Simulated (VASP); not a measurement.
## MoH3: energy above the fitted minimum against volume, fitted and tested on a withheld row

System: MoH3, 3 H and 1 Mo in the cell, space group P-3m1. From the study “A VASP study of MoH3 (PBEsol + D4): structure first, properties next”.

Method: Birch-Murnaghan fit, PBEsol with D4; plane waves and PAW; invented cell (VASP 6.6.1). Spin-orbit coupling is left out; it would split some degenerate bands. With an odd electron count and no spin the cell is a metal by construction. Modes at Γ alone can't show that the crystal is stable at other wave vectors. All values are for a static lattice at zero temperature.

Computed values, one withheld:

```csv
volume (Å³/atom),energy above the fitted minimum (eV/atom)
6.1849,0.02022
6.3165,0.00963
6.4481,0.00313
6.5796,0.00022
6.7112,0.00063
6.8428,0.00401
6.9744,?
```

Q: What energy above the fitted minimum should the row at volume = 6.9744 Å³/atom hold? Fit a suitable law to the other rows.

**Law.** Energy against volume follows the Birch–Murnaghan form, which is a polynomial in the Eulerian strain: third order, a cubic in t = (V/6.5796)^(−2/3) − 1. In symbols, E = c0 + c1 t + c2 t² + c3 t³, with energy above the fitted minimum in eV/atom.

**Fit.** Least squares on 6 rows gives c0 = 2.2781e-4, c1 = 0.0889421, c2 = 9.13721 and c3 = 0.611181.

```csv
volume (Å³/atom),t,computed,fit,computed − fit
6.1849,0.042104,0.02022,0.020217,0.000003
6.3165,0.027579,0.00963,0.009643,-0.000013
6.4481,0.01355,0.00313,0.003112,0.000018
6.5796,0,0.00022,0.000228,-0.000008
6.7112,-0.013116,0.00063,0.000632,-0.000002
6.8428,-0.02581,0.00401,0.004008,0.000002
```

The slope vanishes at t = -0.004869, so the minimum lies at V = 6.5796 × (1 + t)^(−3/2) = 6.628 Å³/atom. There B = V d²E/dV² = (4/9)(1 + t)² (d²E/dt²) / V = 194 GPa.

**Prediction.** At volume = 6.9744 Å³/atom, t = -0.038103, so the law predicts 0.010071 eV/atom. The computed value is 0.01016 eV/atom, 0.000089 above the prediction. The row lies beyond the fitted rows, so this is an extrapolation. The miss is 9 times the rms residual of the fit, 0.000010.

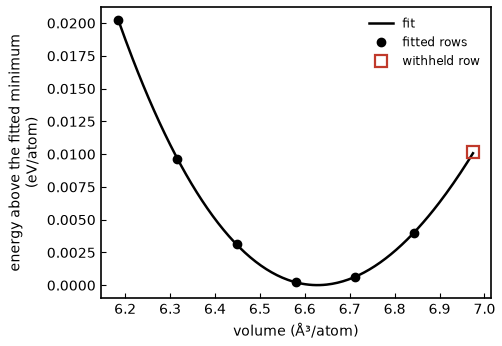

The rows, the fitted law and the withheld row.

Measured cost of this study's runs, whether or not they are used above (VASP, PBEsol+D4, MoH3, 4 atoms, cutoff 400 eV), all on 2 MPI ranks of AMD EPYC 7R43 (Zen 3), shared host:

| run | k-mesh | runs | wall time |
| --- | --- | --- | --- |
| cell relaxation | 5×5×4 | 1 | 72 s |
| cell relaxation | 11×11×7 | 1 | 1.9 min |
| SCF | 11×11×7 | 8 | 8.8 to 11 s each |
| SCF and bands | 11×11×7 | 1 | 22 s |
| SCF and DOS | 16×16×11 | 1 | 39 s |

[Lines on the potential files, build, host, timing and source positions are cut from VASP's logs without a mark.]

[Logs are printed without paths, hosts, clocks, repeated set-up lines and the standing remarks that a program may print on its own settings, such as how far it seeks lower states.]

[Hosts, paths, dates, database ids (printed as entryN), source tags and the programs' standing remarks are cut or masked in the printed files.]

[A measured line is paired with the nearest computed mode of its activity, which favours agreement.]

[In band tables of VASP the shares of atoms and orbitals are scaled to a sum of 1 inside the atoms' spheres.]
